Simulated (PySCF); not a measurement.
**CH₁₂OSi₄: density, localisation and related maps**

The calculation's input:

```
{"job": {"kind": "nmr", "xc": "PBE0", "basis": "pcSseg-1"}, "charge": 0, "multiplicity": 1}
Si     2.602613     0.353152    -0.576105
O      1.738127    -0.231631     0.657883
Si     0.477200    -0.406151     1.659470
C     -1.157364    -0.182441     0.722116
Si    -1.338913     1.566893     0.000657
Si    -1.425734    -1.537058    -0.585088
H      3.936497    -0.210033    -0.379177
H      2.601965     1.813777    -0.493780
H      1.988819    -0.104891    -1.822757
H      0.637641     0.604617     2.708465
H      0.639000    -1.759464     2.192227
H     -1.950886    -0.301871     1.465447
H     -0.345290     1.815217    -1.046853
H     -2.680995     1.719624    -0.574895
H     -1.185334     2.573147     1.059613
H     -1.358639    -2.863925     0.039725
H     -0.427237    -1.456188    -1.652799
H     -2.760228    -1.386456    -1.180086
```

Launched as:

```sh
OMP_NUM_THREADS=1 python probes_run.py task.json out
```

Geometry: GFN2-xTB.

All numbers below come from PBE0/pcSseg-1, SCF density, gas phase, non-relativistic (PySCF 2.14.0).

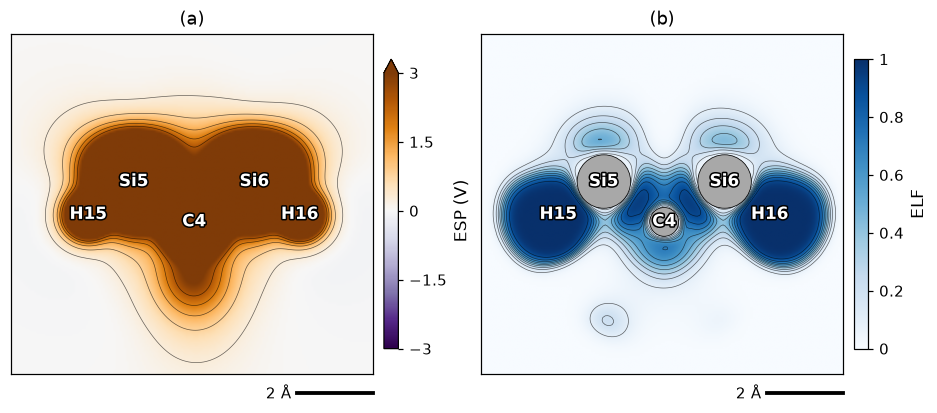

Figure 1. (a) electrostatic potential; (b) ELF on the plane of atoms C4, Si6 and H16. Grey discs cover the atomic cores in the ELF map.

Q: What does the map show?

A: The section cuts through C, Si and H sites. C–Si (1.90 Å): the ELF peaks at about 0.95 between the atoms: a shared electron pair. Si–H (1.47 Å): the ELF climbs to about 1 towards the hydrogen, as it does in any bond to H. The potential has no marked negative region in this plane.

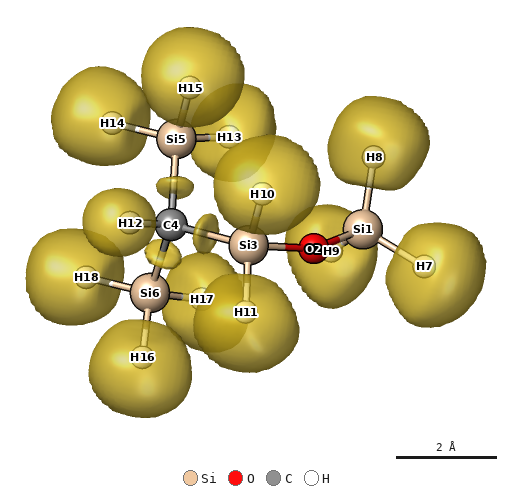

Figure 2. Isosurface of the ELF at 0.9 (yellow), seen across its widest extent. Core shells and regions of very low density are left out.

Q: Identify the bonds, lone pairs and shells in this picture.

A: At this value the surface marks out three regions between bonded C–Si atoms (shared pairs) and twelve regions around hydrogen nuclei.


Si–O (1.62 Å): the ELF peaks at about 0.85 between the atoms; a polar covalent bond.

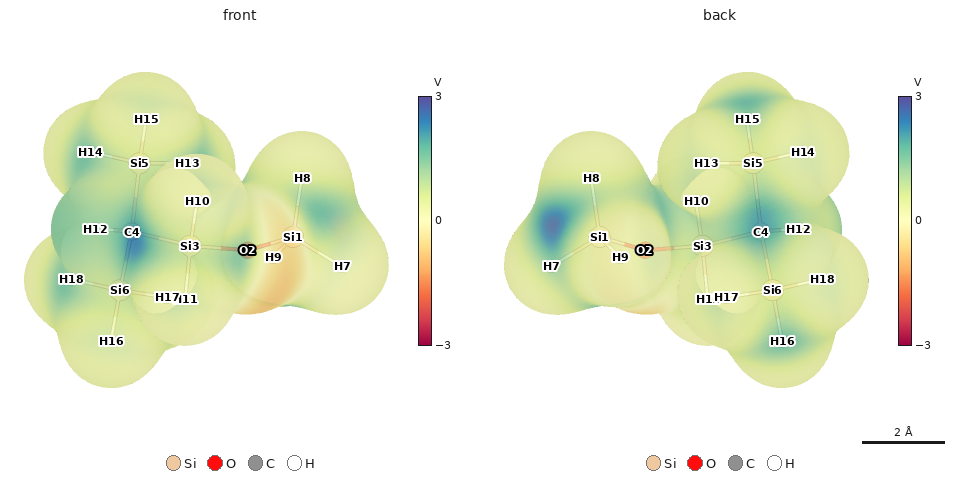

Figure 3. The electrostatic potential painted on the density surface at 0.004 e/bohr³, seen from the front and from behind; red is negative and blue positive.

Q: Which sites attract a positive test charge, and which a negative one?

A: A positive charge is drawn to the negative regions and a negative charge to the positive ones. The most negative region (about −0.8 V) lies over O2, the most positive (about +2.3 V) over Si1 and Si3.

A run of the PBE0/pcSseg-1 NMR shielding calculation behind this (18 atoms in its input) took 57 s of wall time on one thread of Intel Xeon Platinum 8259CL, with a peak memory of 0.78 GiB. The host was shared with other jobs, which can slow a run.
